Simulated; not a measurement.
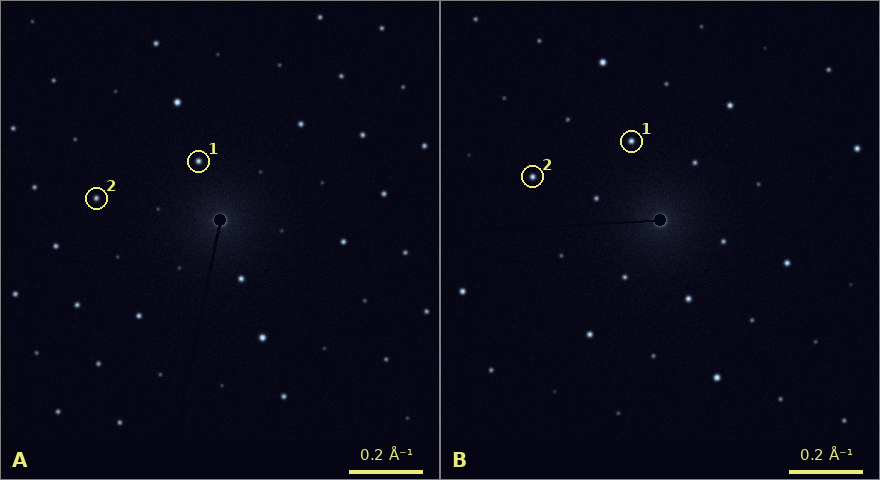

Kinematic electron diffraction patterns (200 kV, B = 0.5 Å², same scale) along [101] of the run's own cell, for the start and the end of one relaxation of K2Cd4AuO2 with the program, DFT, PAW plane waves, pbe. k mesh 5×5×5. The start is a generated model structure, and the relaxation ends in the nearest stationary point of its symmetry, not necessarily the ground state. Spot 1 is -1 -1 1 and spot 2 is 0 -2 0 in both.

Start structure:

```
Au O K Cd
1.0
    -3.43198    3.43198    4.29611
     3.43198   -3.43198    4.29611
     3.43198    3.43198   -4.29611
Au O K Cd
1 2 2 4
Direct
  0.00000 0.00000 0.00000
  0.21200 0.21200 0.00000
  0.78800 0.78800 0.00000
  0.75000 0.25000 0.50000
  0.25000 0.75000 0.50000
  0.23000 0.23000 0.46000
  0.23000 0.77000 0.00000
  0.77000 0.77000 0.54000
  0.77000 0.23000 0.00000
```

Which pattern belongs to the start structure, and which to the relaxed one?

B is the start: its cell gives d(1) = 4.296 Å, d(2) = 2.681 Å and an angle of 51.4°. A is the relaxed structure, with d(1) = 5.754 Å (+33.9 %), d(2) = 2.869 Å (+7.0 %) and 60.1°.

Name reflections whose intensity changes strongly on relaxation.

2 1 -2 fades out of sight; 1 -2 -1 comes into sight; 0 1 0 goes from 20 to 0.99 % of the strongest spot.

Summarise the relaxation behind the change.

The volume changed by +24.6 % to 28.02 Å³ an atom; with the mean shift removed, the atoms moved by up to 0.54 Å relative to the cell; the space group stayed I4/mmm (No. 139); the free energy fell by 1000 meV an atom. Relaxed cell: a = 7.418 Å, b = 7.418 Å, c = 7.418 Å, α = 127.00°, β = 127.00°, γ = 78.26°.

Run time: the run behind this (9 atoms in its input) took 3.9 min of wall time on 2 threads of Arm Neoverse V1. Command: `dft run input.yaml --threads 2 --pin off --max-ram 3584MiB --backend cpu --events-out ev --progress --plain --runs-dir out`. The host was shared, and the program was a development build.
